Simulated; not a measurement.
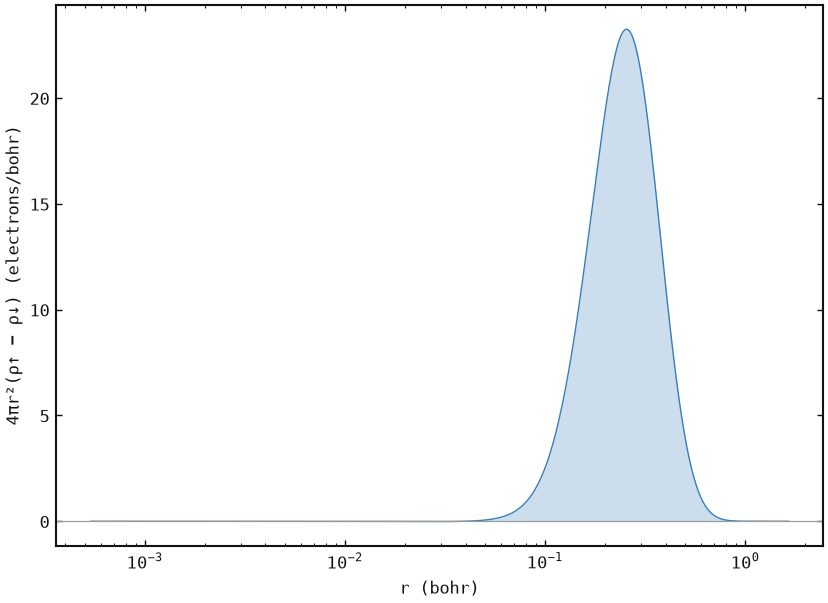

System: the plutonium ion Pu⁴²⁺, configuration [Kr] 4d10 4f6 (high spin). Computed with the in-house radial solver: scalar-relativistic Kohn-Sham, r2SCAN, spin-polarised, spherical densities, finite nucleus.

The plot shows the radial spin density.

Q: What does the plot show?

Answer: The curve integrates to 6 unpaired electrons, held by 4f (+6). Its largest value, 23.3 electrons/bohr, lies near r = 0.26 bohr. Regions of the opposite sign are negligible.

The run behind this took 0.19 s of wall time on one thread (processor not recorded).
